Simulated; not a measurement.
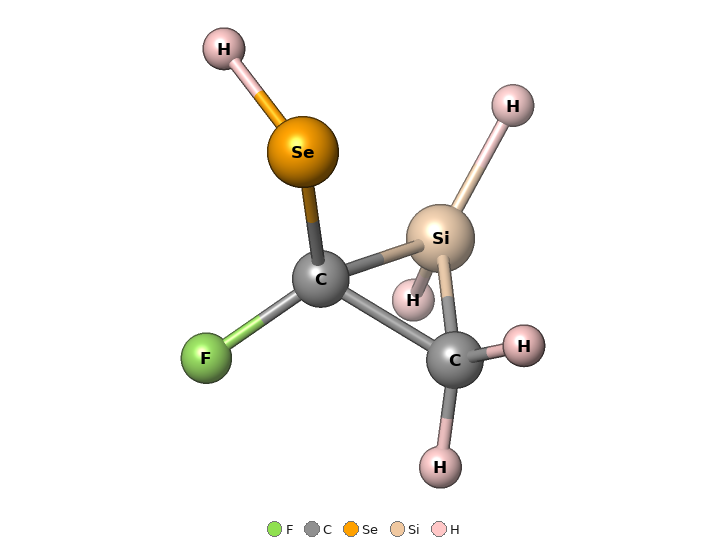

Depth is shown by fading: the farther an atom, the more it takes the colour of the background. The geometry was computed by an optimisation with PBE0-D4/def2-TZVP. No frequency run is at hand to confirm it as a minimum.

Question: Which symmetry elements does this geometry have?

Answer: It has no symmetry element but the identity, so the point group is C1. The group has 1 operation. The geometry is chiral, and symmetry allows a dipole moment.

Run time: a run of the PBE0-D4/def2-TZVP relaxation behind this (10 atoms in its input) took 37 s on 4 threads of Arm Neoverse V1. The host was shared, and the program was a development build.
